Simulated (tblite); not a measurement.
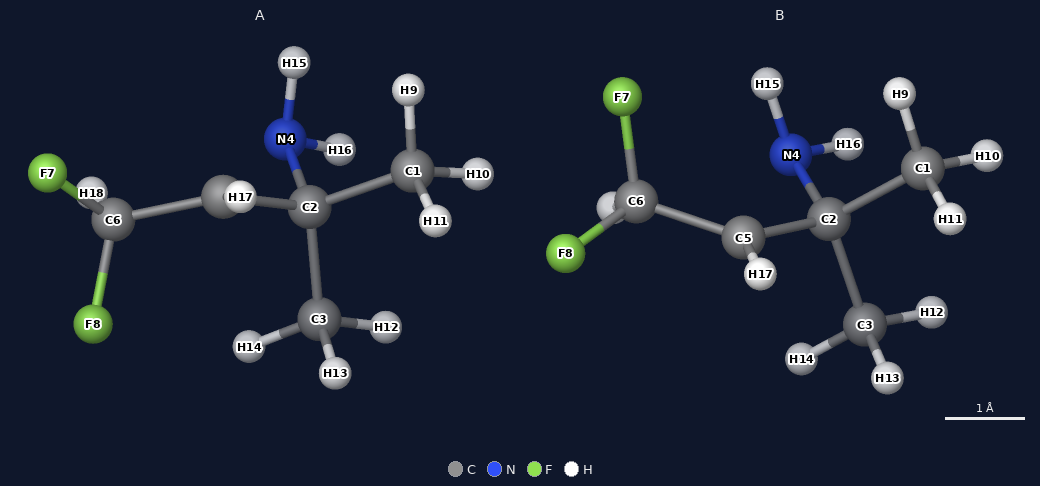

Two geometries of C5H10F2N (multiplicity 2), drawn at one scale. One is the start of a relaxation, the other its converged end. A ball-and-stick model, seen at a tilt.

Method: GFN2-xTB geometry optimisation, gas phase (tblite 0.8.0). 

### Which one is relaxed?

Structure B is the relaxed one. The largest moves after the best rigid fit, 1.30 Å, are those of F7 and F8. By element the largest moves are F 1.30 Å, H 1.00 Å, C 0.52 Å, N 0.27 Å. Some distances before and after: C6–F7 1.363 → 1.389 Å, C2–C3 1.519 → 1.544 Å, C2–C5 1.503 → 1.483 Å, C3–H12 1.107 → 1.087 Å. Among the angles between lasting bonds that change: H15–N4–H16 104.6° → 108.4°, C1–C2–N4 108.7° → 112.5°, C2–C3–H14 112.7° → 109.4°. Groups turn about C5–C6 by about 65°, C2–C5 by about 40°. Over 124 geometry steps the energy falls by 16.2 kJ/mol. The run took 0.59 s on 1 thread of Arm Neoverse V2, on a shared host.
